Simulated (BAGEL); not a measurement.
# HF/6-31G(d) (density fitting with qzvpp-jkfit, spherical functions) run of Be2Cl4 ((ClBe-mu-Cl)2)

Aim: the energy change on altering one bond length of Be2Cl4 ((ClBe-mu-Cl)2) at HF/6-31G* (density fitting with qzvpp-jkfit, spherical functions), from 2 runs. 

The calculation is run with BAGEL 1.2.2.

4 further runs of the same task are left out: 2 that didn't finish, 2 set aside as unsound or not needed.

## 1. The structure to begin with

Be2Cl4 has 6 atoms, charge 0, and is taken as a singlet. The shape comes from GFN2-xTB, which is rough for such elements, and wasn't checked as a minimum.

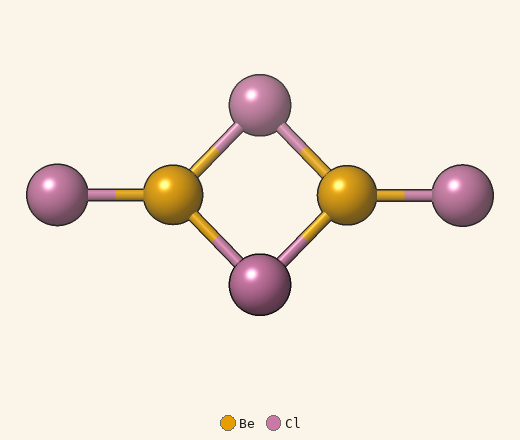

The structure, seen from a chosen angle (beryllium amber, chlorine pink).

## 2. A single-point energy at HF/6-31G(d) (density fitting with qzvpp-jkfit, spherical functions)

File hf.json:

```json
{ "bagel" : [

{
  "title" : "molecule",
  "basis" : "6-31gs.json",
  "df_basis" : "qzvpp-jkfit",
  "angstrom" : true,
  "geometry" : [
    { "atom" : "Be", "xyz" : [       1.332190,       0.053300,       0.170010 ] },
    { "atom" : "Cl", "xyz" : [       3.102680,       0.106670,       0.386600 ] },
    { "atom" : "Cl", "xyz" : [      -0.138480,      -0.645280,       1.291370 ] },
    { "atom" : "Be", "xyz" : [      -1.333590,      -0.049830,      -0.168530 ] },
    { "atom" : "Cl", "xyz" : [      -3.100590,      -0.122340,      -0.393620 ] },
    { "atom" : "Cl", "xyz" : [       0.137790,       0.657480,      -1.285830 ] }
  ]
},

{ "title" : "hf" },

{ "title" : "print", "file" : "orbitals.molden", "orbitals" : true }

]}
```

The basis set 6-31G* is read from a file made from the Basis Set Exchange's data (not shown).

On the command line:

```sh
BAGEL_NUM_THREADS=1 BAGEL hf.json > hf.out
```

What it wrote:

```text
* using 1 threads per process

  ===============================================================
  ===============================================================

  *** Geometry ***

  { "atom" : "Be", "xyz" : [      2.517474,      0.100722,      0.321272 ] },
  { "atom" : "Cl", "xyz" : [      5.863215,      0.201577,      0.730568 ] },
  { "atom" : "Cl", "xyz" : [     -0.261689,     -1.219402,      2.440336 ] },
  { "atom" : "Be", "xyz" : [     -2.520120,     -0.094165,     -0.318476 ] },
  { "atom" : "Cl", "xyz" : [     -5.859266,     -0.231189,     -0.743834 ] },
  { "atom" : "Cl", "xyz" : [      0.260385,      1.242457,     -2.429867 ] },

  Number of auxiliary basis functions:      614

  Since a DF basis is specified, we compute 2- and 3-index integrals:
    o Being stored without compression. Storage requirement is 0.049 GB

  Number of basis functions:      100
  Number of electrons      :       76

    * METHOD: MOLECULE                             0.39

  *** RHF ***

  === Nuclear Repulsion ===
   386.9350080258

      * DIIS with orbital gradients will be used.

  === RHF iteration (6-31gs.json) ===
      0      -1867.42426581          0.00930844           0.18
      1      -1867.52287458          0.00382233           0.17
      2      -1867.53644366          0.00081086           0.18
      3      -1867.53733611          0.00008165           0.17
      4      -1867.53735083          0.00002650           0.17
      5      -1867.53735230          0.00000623           0.17
      6      -1867.53735238          0.00000145           0.17
      7      -1867.53735238          0.00000027           0.17
      8      -1867.53735238          0.00000009           0.17
      9      -1867.53735238          0.00000002           0.17
     10      -1867.53735238          0.00000000           0.17
    * SCF iteration converged.

    * Permanent dipole moment:
           (    0.007421,    -0.009750,    -0.004220) a.u.

    * METHOD: HF                                   2.16

    * METHOD: PRINT                                0.02

  ===============================================================
```

Run time: 2.8 s. Hardware: 1 thread of Arm Neoverse V2, shared host; peak memory 0.18 GiB.

## 3. The distorted shape at the same level

File hf.json:

```json
{ "bagel": [

{
  "title": "molecule",
  "basis": "6-31gs.json",
  "df_basis": "qzvpp-jkfit",
  "angstrom": "true",
  "geometry": [
    { "atom": "Be", "xyz": [       2.215659,       0.089554,       0.282551 ] },
    { "atom": "Cl", "xyz": [       3.986149,       0.142924,       0.499141 ] },
    { "atom": "Cl", "xyz": [       0.744989,      -0.609026,       1.403911 ] },
    { "atom": "Be", "xyz": [      -0.450121,      -0.013576,      -0.055989 ] },
    { "atom": "Cl", "xyz": [      -3.100590,      -0.122340,      -0.393620 ] },
    { "atom": "Cl", "xyz": [       1.021259,       0.693734,      -1.173289 ] }
  ]
},

{ "title": "hf" },

{ "title": "print", "file": "orbitals.molden", "orbitals": "true" }

]}
```

The basis set 6-31G* is read from a file made from the Basis Set Exchange's data (not shown).

On the command line:

```sh
BAGEL_NUM_THREADS=1 BAGEL hf.json > hf.out
```

What it wrote:

```text
* using 1 threads per process

  ===============================================================
  ===============================================================

  *** Geometry ***

  { "atom" : "Be", "xyz" : [      4.186989,      0.169233,      0.533944 ] },
  { "atom" : "Cl", "xyz" : [      7.532730,      0.270087,      0.943240 ] },
  { "atom" : "Cl", "xyz" : [      1.407825,     -1.150892,      2.653007 ] },
  { "atom" : "Be", "xyz" : [     -0.850605,     -0.025655,     -0.105804 ] },
  { "atom" : "Cl", "xyz" : [     -5.859266,     -0.231189,     -0.743834 ] },
  { "atom" : "Cl", "xyz" : [      1.929900,      1.310967,     -2.217195 ] },

  Number of auxiliary basis functions:      614

  Since a DF basis is specified, we compute 2- and 3-index integrals:
    o Being stored without compression. Storage requirement is 0.049 GB

  Number of basis functions:      100
  Number of electrons      :       76

    * METHOD: MOLECULE                             0.39

  *** RHF ***

  === Nuclear Repulsion ===
   358.6926184976

      * DIIS with orbital gradients will be used.

  === RHF iteration (6-31gs.json) ===
      0      -1867.28608005          0.01070089           0.19
      1      -1867.42069070          0.00462134           0.18
      2      -1867.44640318          0.00096656           0.17
      3      -1867.44784095          0.00013117           0.18
      4      -1867.44787467          0.00005253           0.18
      5      -1867.44788042          0.00001503           0.18
      6      -1867.44788130          0.00000436           0.18
      7      -1867.44788137          0.00000126           0.17
      8      -1867.44788137          0.00000032           0.18
      9      -1867.44788137          0.00000009           0.18
     10      -1867.44788137          0.00000003           0.17
     11      -1867.44788137          0.00000001           0.18
     12      -1867.44788137          0.00000000           0.18
    * SCF iteration converged.

    * Permanent dipole moment:
           (   -1.930703,    -0.088720,    -0.251047) a.u.

    * METHOD: HF                                   2.55

    * METHOD: PRINT                                0.02

  ===============================================================
```

Wall time 3.3 s (1 thread of Arm Neoverse V2, shared host); peak memory 0.18 GiB.

## 4. Outcome

At HF/6-31G* (density fitting with qzvpp-jkfit, spherical functions):

| quantity | value |
| --- | --- |
| first shape: total energy | -1867.53735 Eh |
| first shape: dipole moment | 0.03 D |
| first shape: HOMO energy | -12.46 eV |
| first shape: LUMO energy | 2.83 eV |
| first shape: HOMO–LUMO gap | 15.29 eV |
| distorted shape: total energy | -1867.44788 Eh |
| distorted shape: dipole moment | 4.95 D |
| distorted shape: HOMO energy | -10.79 eV |
| distorted shape: LUMO energy | 1.11 eV |
| distorted shape: HOMO–LUMO gap | 11.89 eV |
| energy change with the Be4–Cl5 bond stretched from 1.783 to 2.674 Å | 2.435 eV |

**Reading.** With the Be4–Cl5 bond stretched from 1.783 to 2.674 Å the energy rises by 2.43 eV (56 kcal/mol). The first shape isn't relaxed at this level, so the change isn't measured from a minimum.
